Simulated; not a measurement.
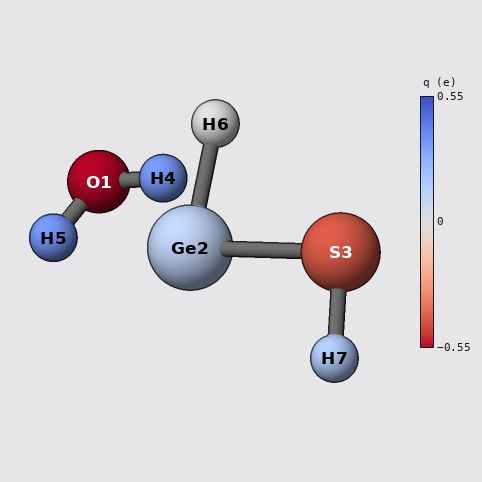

Atoms are coloured by their Mulliken charges. The computed structure is the end point of a PBE0-D4/def2-TZVP optimisation. No frequency run is at hand to confirm it as a minimum. Properties computed with RKS PBE0-D4/def2-TZVP.

> Which atom carries the highest charge (most positive or least negative)?

H4, H5 (0.35 e).

> And the lowest?

O1 (−0.55 e).

List the Mulliken charges.

```tsv
atom	value (e)
O1	−0.55
Ge2	0.11
S3	−0.42
H4	0.35
H5	0.35
H6	−0.01
H7	0.16
```

Mulliken values depend strongly on the basis set and can even reverse the polarity of a bond.

Run time: the PBE0-D4/def2-TZVP run behind this (7 atoms in its input) took 28 s of wall time on 2 threads of Arm Neoverse V1. The host was shared with other jobs. The program was a development build.
